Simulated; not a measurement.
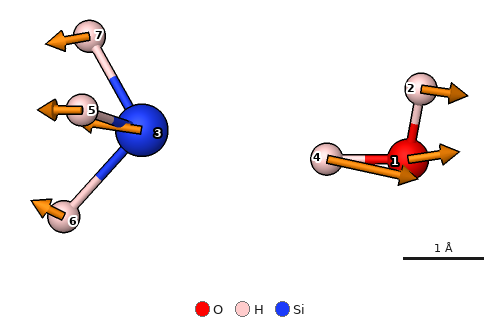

This is a relaxation of SiH5O (charge −1). The starting structure is drawn; orange arrows show the displacements, magnified 20 times. The two geometries are superimposed by the best rigid fit.

Style: ball-and-stick. Shown at a tilt.

These are results of an electronic-structure code, RKS PBE0-D4/def2-TZVPD, not measurements. Settings: force threshold 0.005 eV/Å; at most 200 steps.

Question: Describe the change and its energy.

Answer: The energy falls by 0.48 kcal/mol in 4 geometry steps. The largest force component goes from 0.67 to 0.0019 eV/Å. The atom that moves furthest after the best rigid fit is H4 (0.059 Å). By element the largest moves are H 0.059 Å, Si 0.043 Å, O 0.034 Å. Among the contacts that change: O1–H4 1.021 → 0.996 Å, Si3–H6 1.552 → 1.535 Å, Si3–H5 1.553 → 1.536 Å, O1–H2 0.973 → 0.961 Å.

Limits of the set-up: the start holds two separate molecules, 2.4 Å apart at their closest, whose relative position is a soft coordinate.

The PBE0-D4/def2-TZVPD relaxation behind this (7 atoms in its input) took 32 s of wall time on 2 threads (processor not recorded). The program was a development build.
